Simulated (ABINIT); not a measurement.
**Run report: SiS3, dielectric calculation (part 1 of 3)**

- system: SiS3 (4 atoms in the cell)
- method: Kohn-Sham DFT of a periodic cell, PBE, PseudoDojo NC SR PBE v0.4 stringent, no spin polarisation (ABINIT 10.8.3)

The structure was built on a prototype by a generator; it need not be a known phase.

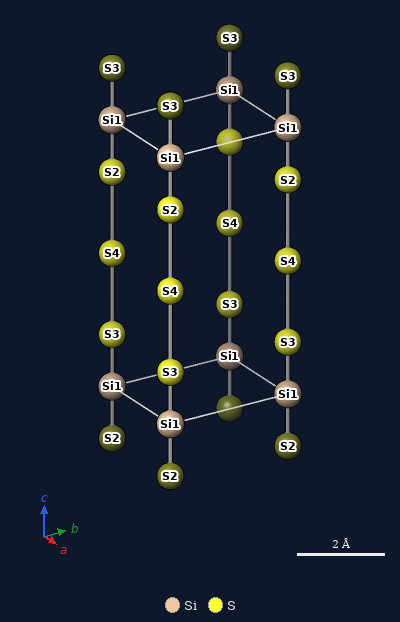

**Figure 1.** The structure (ball-and-stick view of the cell of the calculation, seen slightly off an axis; neighbours outside the cell are drawn fainter; atoms are numbered from 1 in the order of the input). An atom can appear more than once, as a periodic image. Near neighbours in the periodic cell (some may lie outside the picture): Si has 2 S at 1.24 Å; S has 1 S at 1.93 Å and 1 Si at 1.24 Å; S has 2 S at 1.93 Å.

The input
```
# Datasets
ndtset 3

# Pseudopotentials
pp_dirpath "./"
pseudos "Si.upf, S.upf"

# Structure
acell 3*1.0
rprim
     7.8502040043     0.0000000000     0.0000000000
    -3.9251020021     6.7984760981     0.0000000000
     0.0000000000     0.0000000000    11.9883964753
ntypat 2
znucl 14 16
natom 4
typat 1 2 2 2
xred
            0.0            0.0            0.0
            0.0            0.0   0.8048107000
            0.0            0.0   0.1951893000
            0.0            0.0            1/2

# Plane-wave basis
ecut 21.0

# k points
ngkpt 4 4 2
nshiftk 1
shiftk 0.0 0.0 0.5

# Exchange and correlation
ixc 11

# Bands and occupations
nband 11
occopt 1

# SCF cycle
nstep 80
diemac 6.0

# Output
prteig 0
prtebands 0
prtwf 0
prtden 0
prtpot 0

# Dataset 1: ground state
kptopt1 1
tolvrs1 1.0e-15
prtwf1 1

# Dataset 2: derivatives of the wave functions by k
iscf2 -3
rfelfd2 2
rfdir2 1 1 1
getwfk2 1
kptopt2 2
nqpt2 1
qpt2 0.0 0.0 0.0
tolwfr2 1.0e-18
prtwf2 1

# Dataset 3: response at q = 0 to electric field
rfelfd3 3
rfdir3 1 1 1
getwfk3 1
getddk3 2
kptopt3 2
nqpt3 1
qpt3 0.0 0.0 0.0
tolvrs3 1.0e-9
```

File mrgddb.in
```
merged_DDB
SiS3
2
runo_DS1_DDB
runo_DS3_DDB
```

File anaddb.abi
```
ddb_filepath "merged_DDB"
output_file "anaddb.abo"
outdata_prefix "ana"
asr 1
chneut 1
dipdip 1
dieflag 2
enunit 0
```

Launched with:
```bash
abinit run.abi > log 2>&1
mrgddb < mrgddb.in > mrgddb.log 2>&1
anaddb anaddb.abi > anaddb.log 2>&1
```

The program's output
```
.Version 10.8.3 of ABINIT
 DATASET    1 : space group P6/m m m (#191); Bravais hP (primitive hexag.)
================================================================================
 Values of the parameters that define the memory need for DATASET  1.
     intxc =       0    ionmov =       0      iscf =       7    lmnmax =       6
     lnmax =       6     mgfft =      50  mpssoang =       3    mqgrid =    3001
     natom =       4  nloc_mem =       1    nspden =       1   nspinor =       1
    nsppol =       1      nsym =      24    n1xccc =    2501    ntypat =       2
    occopt =       1   xclevel =       2
       mpw =        2944          nfft =       64800          nkpt =           4
================================================================================
================================================================================

 DATASET    2 : space group P6/m m m (#191); Bravais hP (primitive hexag.)
================================================================================
 Values of the parameters that define the memory need for DATASET  2 (RF).
     intxc =       0      iscf =      -3    lmnmax =       6     lnmax =       6
     mgfft =      50  mpssoang =       3    mqgrid =    3001     natom =       4
  nloc_mem =       1    nspden =       1   nspinor =       1    nsppol =       1
      nsym =      24    n1xccc =    2501    ntypat =       2    occopt =       1
   xclevel =       2
      nfft =       64800          nkpt =          16
================================================================================
================================================================================

 DATASET    3 : space group P6/m m m (#191); Bravais hP (primitive hexag.)
================================================================================
 Values of the parameters that define the memory need for DATASET  3 (RF).
     intxc =       0      iscf =       7    lmnmax =       6     lnmax =       6
     mgfft =      50  mpssoang =       3    mqgrid =    3001     natom =       4
  nloc_mem =       1    nspden =       1   nspinor =       1    nsppol =       1
      nsym =      24    n1xccc =    2501    ntypat =       2    occopt =       1
   xclevel =       2
      nfft =       64800          nkpt =          16
================================================================================
================================================================================

--------------------------------------------------------------------------------
------------- Echo of variables that govern the present computation ------------
--------------------------------------------------------------------------------
 -outvars: echo values of preprocessed input variables --------
            acell      1.0000000000E+00  1.0000000000E+00  1.0000000000E+00 Bohr
              amu      2.80855000E+01  3.20660000E+01
           diemac      6.00000000E+00
             ecut      2.10000000E+01 Hartree
           getddk1          0
           getddk2          0
           getddk3          2
           getwfk1          0
           getwfk2          1
           getwfk3          1
             iscf1          7
             iscf2         -3
             iscf3          7
              ixc          11
           jdtset        1    2    3
           kptopt1          1
           kptopt2          2
           kptopt3          2
         kptrlatt        4    0    0      0    4    0      0    0    2
          kptrlen      2.39767930E+01
            natom           4
            nband1         11
            nband2         11
            nband3         11
           ndtset           3
            ngfft          36      36      50
             nkpt1          4
             nkpt2         16
             nkpt3         16
             nqpt1          0
             nqpt2          1
             nqpt3          1
            nstep          80
             nsym          24
           ntypat           2
        optdriver1          0
        optdriver2          1
        optdriver3          1
           prtden           0
        prtebands           0
           prteig           0
            prtwf1          1
            prtwf2          1
            prtwf3          0
           rfelfd1          0
           rfelfd2          2
           rfelfd3          3
            rprim      7.8502040043E+00  0.0000000000E+00  0.0000000000E+00
                      -3.9251020021E+00  6.7984760981E+00  0.0000000000E+00
                       0.0000000000E+00  0.0000000000E+00  1.1988396475E+01
           shiftk      0.00000000E+00  0.00000000E+00  5.00000000E-01
          spgroup         191
           tolvrs1     1.00000000E-15
           tolvrs2     0.00000000E+00
           tolvrs3     1.00000000E-09
           tolwfr1     0.00000000E+00
           tolwfr2     1.00000000E-18
           tolwfr3     0.00000000E+00
            typat      1  2  2  2
           xangst      0.0000000000E+00  0.0000000000E+00  0.0000000000E+00
                       0.0000000000E+00  0.0000000000E+00  5.1057079790E+00
                       0.0000000000E+00  0.0000000000E+00  1.2382782267E+00
                       0.0000000000E+00  0.0000000000E+00  3.1719931028E+00
            xcart      0.0000000000E+00  0.0000000000E+00  0.0000000000E+00
                       0.0000000000E+00  0.0000000000E+00  9.6483897592E+00
                       0.0000000000E+00  0.0000000000E+00  2.3400067161E+00
                       0.0000000000E+00  0.0000000000E+00  5.9941982376E+00
             xred      0.0000000000E+00  0.0000000000E+00  0.0000000000E+00
                       0.0000000000E+00  0.0000000000E+00  8.0481070000E-01
                       0.0000000000E+00  0.0000000000E+00  1.9518930000E-01
                       0.0000000000E+00  0.0000000000E+00  5.0000000000E-01
            znucl       14.00000   16.00000

================================================================================

 chkinp: Checking input parameters for consistency, jdtset=   1.

 chkinp: Checking input parameters for consistency, jdtset=   2.

 chkinp: Checking input parameters for consistency, jdtset=   3.

================================================================================
== DATASET  1 ==================================================================

--- !DatasetInfo
iteration_state: {dtset: 1, }
dimensions: {natom: 4, nkpt: 4, mband: 11, nsppol: 1, nspinor: 1, nspden: 1, mpw: 2944, }
cutoff_energies: {ecut:  21.0, pawecutdg:  -1.0, }
electrons: {nelect:   2.20000000E+01, charge:   0.00000000E+00, occopt:   1.00000000E+00, tsmear:   1.00000000E-02, }
meta: {optdriver: 0, ionmov: 0, optcell: 0, iscf: 7, paral_kgb: 0, }
...

 Exchange-correlation functional for the present dataset will be:
  GGA: Perdew-Burke-Ernzerhof functional - ixc=11
  J.P.Perdew, K.Burke, M.Ernzerhof, PRL 77, 3865 (1996)

 Real(R)+Recip(G) space primitive vectors, cartesian coordinates (Bohr,Bohr^-1):
 R(1)=  7.8502040  0.0000000  0.0000000  G(1)=  0.1273852  0.0735459  0.0000000
 R(2)= -3.9251020  6.7984761  0.0000000  G(2)=  0.0000000  0.1470918  0.0000000
 R(3)=  0.0000000  0.0000000 11.9883965  G(3)=  0.0000000  0.0000000  0.0834140
 Unit cell volume ucvol=  6.3981382E+02 bohr^3
 Angles (23,13,12)=  9.00000000E+01  9.00000000E+01  1.20000000E+02 degrees

 getcut: wavevector=  0.0000  0.0000  0.0000  ngfft=  36  36  50
         ecut(hartree)=     21.000   => boxcut(ratio)=   2.02178

--- Pseudopotential description ------------------------------------------------
- pspini: atom type   1  psp file is ./Si.upf
  14.00000   4.00000  171031                  znucl, zion, pspdat
12 -101130 2 -1 1510                          pspcod,pspxc,lmax,lloc,mmax
     nproj     2     2     2

- pspini: atom type   2  psp file is ./S.upf
  16.00000   6.00000  220131                  znucl, zion, pspdat
12 -101130 2 -1 1148                          pspcod,pspxc,lmax,lloc,mmax
     nproj     2     2     2

   8.02308928E+02                                ecore*ucvol(ha*bohr**3)
--------------------------------------------------------------------------------

================================================================================

--- !BeginCycle
iteration_state: {dtset: 1, }
solver: {iscf: 7, nstep: 80, nline: 4, wfoptalg: 0, }
tolerances: {tolvrs: 1.00E-15, }
...

     iter   Etot(hartree)      deltaE(h)  residm     vres2
 ETOT  1  -34.946239350422    -3.495E+01 2.091E-02 1.333E+03
 ETOT  2  -35.117077274091    -1.708E-01 2.717E-04 1.123E+03
 ETOT  3  -35.313320595930    -1.962E-01 5.230E-03 8.977E+00
 ETOT  4  -35.315618316099    -2.298E-03 3.605E-05 9.946E-01
 ETOT  5  -35.315711576022    -9.326E-05 1.418E-06 6.117E-02
 ETOT  6  -35.315716538375    -4.962E-06 1.142E-07 7.511E-03
 ETOT  7  -35.315717191632    -6.533E-07 1.210E-08 7.017E-04
 ETOT  8  -35.315717246818    -5.519E-08 1.693E-09 5.164E-05
 ETOT  9  -35.315717251032    -4.214E-09 6.712E-11 1.793E-07
 ETOT 10  -35.315717251064    -3.200E-11 7.030E-12 3.431E-09
 ETOT 11  -35.315717251066    -2.323E-12 1.948E-13 4.110E-10
 ETOT 12  -35.315717251066     2.274E-13 4.482E-14 8.571E-12
 ETOT 13  -35.315717251066    -1.208E-13 1.671E-15 2.968E-13
 ETOT 14  -35.315717251066     3.979E-13 3.705E-16 2.932E-14
 ETOT 15  -35.315717251066    -5.045E-13 1.722E-17 2.990E-15
 ETOT 16  -35.315717251066     4.334E-13 3.489E-18 1.176E-17

 At SCF step   16       vres2   =  1.18E-17 < tolvrs=  1.00E-15 =>converged.

 Cartesian components of stress tensor (hartree/bohr^3)
  sigma(1 1)= -2.91832250E-05  sigma(3 2)=  0.00000000E+00
  sigma(2 2)= -2.91832281E-05  sigma(3 1)=  0.00000000E+00
  sigma(3 3)= -1.71960069E-02  sigma(2 1)= -1.41992855E-14

--- !ResultsGS
iteration_state: {dtset: 1, }
comment   : Summary of ground state results
lattice_vectors:
- [  7.8502040,   0.0000000,   0.0000000, ]
- [ -3.9251020,   6.7984761,   0.0000000, ]
- [  0.0000000,   0.0000000,  11.9883965, ]
lattice_lengths: [   7.85020,    7.85020,   11.98840, ]
lattice_angles: [ 90.000,  90.000, 120.000, ] # degrees, (23, 13, 12)
lattice_volume:   6.3981382E+02
convergence: {deltae:  4.334E-13, res2:  1.176E-17, residm:  3.489E-18, diffor: null, }
etotal    :  -3.53157173E+01
entropy   :   0.00000000E+00
fermie    :   6.79684280E-02
cartesian_stress_tensor: # hartree/bohr^3
- [ -2.91832250E-05,  -1.41992855E-14,   0.00000000E+00, ]
- [ -1.41992855E-14,  -2.91832281E-05,   0.00000000E+00, ]
- [  0.00000000E+00,   0.00000000E+00,  -1.71960069E-02, ]
pressure_GPa:   1.6921E+02
xred      :
- [  0.0000E+00,   0.0000E+00,   0.0000E+00, Si]
- [  0.0000E+00,   0.0000E+00,   8.0481E-01,  S]
- [  0.0000E+00,   0.0000E+00,   1.9519E-01,  S]
- [  0.0000E+00,   0.0000E+00,   5.0000E-01,  S]
cartesian_forces: # hartree/bohr
- [ -0.00000000E+00,  -0.00000000E+00,  -0.00000000E+00, ]
- [ -0.00000000E+00,  -0.00000000E+00,  -1.98674390E+00, ]
- [ -0.00000000E+00,  -0.00000000E+00,   1.98674390E+00, ]
- [ -0.00000000E+00,  -0.00000000E+00,  -0.00000000E+00, ]
force_length_stats: {min:   0.00000000E+00, max:   1.98674390E+00, mean:   9.93371952E-01, }
...

 Integrated electronic density in atomic spheres:
 ------------------------------------------------
 Atom  Sphere_radius  Integrated_density
    1        2.00000          4.63800846
    2        2.00000          5.02537397
    3        2.00000          5.02537397
    4        2.00000          4.17859034
================================================================================

 ----iterations are completed or convergence reached----

 Mean square residual over all n,k,spin=   15.066E-20; max=  34.885E-19
 reduced coordinates (array xred) for    4 atoms
       0.000000000000      0.000000000000      0.000000000000
       0.000000000000      0.000000000000      0.804810700000
       0.000000000000      0.000000000000      0.195189300000
       0.000000000000      0.000000000000      0.500000000000
 rms dE/dt=  9.7236E+00; max dE/dt=  2.3818E+01; dE/dt below (all hartree)
    1       0.000000000000      0.000000000000      0.000000000000
    2       0.000000000000      0.000000000000     23.817873623027
    3       0.000000000000      0.000000000000    -23.817873623027
    4       0.000000000000      0.000000000000      0.000000000000

 cartesian coordinates (angstrom) at end:
    1      0.00000000000000     0.00000000000000     0.00000000000000
    2      0.00000000000000     0.00000000000000     5.10570797899556
    3      0.00000000000000     0.00000000000000     1.23827822669922
    4      0.00000000000000     0.00000000000000     3.17199310284739

 cartesian forces (hartree/bohr) at end:
    1     -0.00000000000000    -0.00000000000000    -0.00000000000000
    2     -0.00000000000000    -0.00000000000000    -1.98674390458303
    3     -0.00000000000000    -0.00000000000000     1.98674390458303
    4     -0.00000000000000    -0.00000000000000    -0.00000000000000
 frms,max,avg= 8.1108480E-01 1.9867439E+00   0.000E+00  0.000E+00  0.000E+00 h/b

 cartesian forces (eV/Angstrom) at end:
    1     -0.00000000000000    -0.00000000000000    -0.00000000000000
    2     -0.00000000000000    -0.00000000000000  -102.16247918892991
    3     -0.00000000000000    -0.00000000000000   102.16247918892991
    4     -0.00000000000000    -0.00000000000000    -0.00000000000000
 frms,max,avg= 4.1707657E+01 1.0216248E+02   0.000E+00  0.000E+00  0.000E+00 e/A
 length scales=  1.000000000000  1.000000000000  1.000000000000 bohr
              =  0.529177210544  0.529177210544  0.529177210544 angstroms
 Fermi (or HOMO) energy (hartree) =   0.06797   Average Vxc (hartree)=  -0.28664
 Eigenvalues (hartree) for nkpt=   4  k points:
 kpt#   1, nband= 11, wtk=  0.06250, kpt=  0.0000  0.0000  0.2500 (reduced coord)
  -0.56499   -0.49640   -0.36686   -0.21564   -0.15019   -0.15019   -0.07830   -0.07830
   0.05739    0.06797    0.06797
 prteigrs : prtvol=0 or 1, do not print more k-points.

--- !EnergyTerms
iteration_state     : {dtset: 1, }
comment             : Components of total free energy in Hartree
kinetic             :  1.62842619490971E+01
hartree             :  1.11284714431627E+01
xc                  : -1.18832737011634E+01
Ewald energy        : -2.14025066193111E+01
psp_core            :  1.25397249168772E+00
local_psp           : -3.70017385020146E+01
non_local_psp       :  6.30509568747567E+00
total_energy        : -3.53157172510659E+01
total_energy_eV     : -9.60989622672610E+02
band_energy         : -3.97733814024107E+00
...

 Cartesian components of stress tensor (hartree/bohr^3)
  sigma(1 1)= -2.91832250E-05  sigma(3 2)=  0.00000000E+00
  sigma(2 2)= -2.91832281E-05  sigma(3 1)=  0.00000000E+00
  sigma(3 3)= -1.71960069E-02  sigma(2 1)= -1.41992855E-14

-Cartesian components of stress tensor (GPa)         [Pressure=  1.6921E+02 GPa]
- sigma(1 1)= -8.58600123E-01  sigma(3 2)=  0.00000000E+00
- sigma(2 2)= -8.58600214E-01  sigma(3 1)=  0.00000000E+00
- sigma(3 3)= -5.05923990E+02  sigma(2 1)= -4.17757403E-10

================================================================================
== DATASET  2 ==================================================================

--- !DatasetInfo
iteration_state: {dtset: 2, }
dimensions: {natom: 4, nkpt: 16, mband: 11, nsppol: 1, nspinor: 1, nspden: 1, mpw: 2944, }
cutoff_energies: {ecut:  21.0, pawecutdg:  -1.0, }
electrons: {nelect:   2.20000000E+01, charge:   0.00000000E+00, occopt:   1.00000000E+00, tsmear:   1.00000000E-02, }
meta: {optdriver: 1, rfelfd: 2, }
...

 mkfilename : getwfk/=0, take file _WFK from output of DATASET   1.

 Exchange-correlation functional for the present dataset will be:
  GGA: Perdew-Burke-Ernzerhof functional - ixc=11
  J.P.Perdew, K.Burke, M.Ernzerhof, PRL 77, 3865 (1996)
```

Cost: the ABINIT run behind this (4 atoms in its input) took 1.9 min of wall time on one thread of Arm Neoverse V1. The host was shared, so the time is rough.
